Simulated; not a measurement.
# The potential step between two gates: puckered SnTe bilayer, AB

Two oppositely charged gates put a neutral stack in a displacement field D. The voltage between them is D/ε₀ times an electrical distance, shorter than the real one because the stack screens.

**Method.** Plane waves with PAW datasets (the program's set soft_2), PBE-D3(BJ); isolated slab, charged sheets 5 Å from the outer atoms behind model barriers, atoms held. Voltages count from the uncharged case.

```tsv
run	D/ε₀ (V/nm)	step in an electron's potential, upper less lower gate (eV)
run 1	−1.810	−1.386
run 2	0.000	0.000
run 3	0.905	0.693
run 4	1.810	1.386
run 5	2.714	2.078
run 6	3.619	?
```

**Question.** What value belongs in the row marked “?”, and how far can the other rows tell?

A least-squares line through the 5 rows shown has slope 0.7657 and intercept 0.0000; no row lies more than 0.001 eV off it. The size of the slope, 0.766 nm, is the electrical distance; the sheets are 1.920 nm apart, and screening reaches beyond the outer atoms. At 3.619 it gives 0.7657 × 3.619 + 0.0000 = 2.771 eV, beyond the rows fitted. Rounding and scatter of the rows alone allow about ±0.001 eV there.

The run itself gives 2.770 eV: a miss of −0.001 eV, or 0.0 % of the value. Screening stays linear to within 1 % over this range.

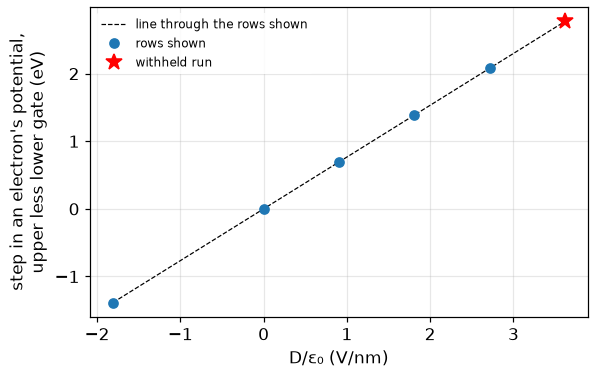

The fit and the withheld run.

Caveats: The gates are model sheets, not atoms. Spin-orbit coupling is left out, which changes the bands of elements this heavy.

Wall times in the study that this comes from, which may hold more runs than are used here (PBE-D3(BJ), SnTe, 8 atoms, cutoff 420 eV), all on 4 threads of Arm Neoverse V1, shared host:

| run | k-mesh | runs | wall time |
| --- | --- | --- | --- |
| cell relaxation | 8×8×1 | 1 | 12 min |
| SCF, bands and DOS | 16×16×1 | 3 | 7.3 to 8.1 min each |
| SCF and bands | 16×16×1 | 3 | 7.7 to 8.2 min each |

[Logs are printed without paths, hosts, clocks, repeated set-up lines and the standing remarks that a program may print on its own settings, such as how far it seeks lower states.]
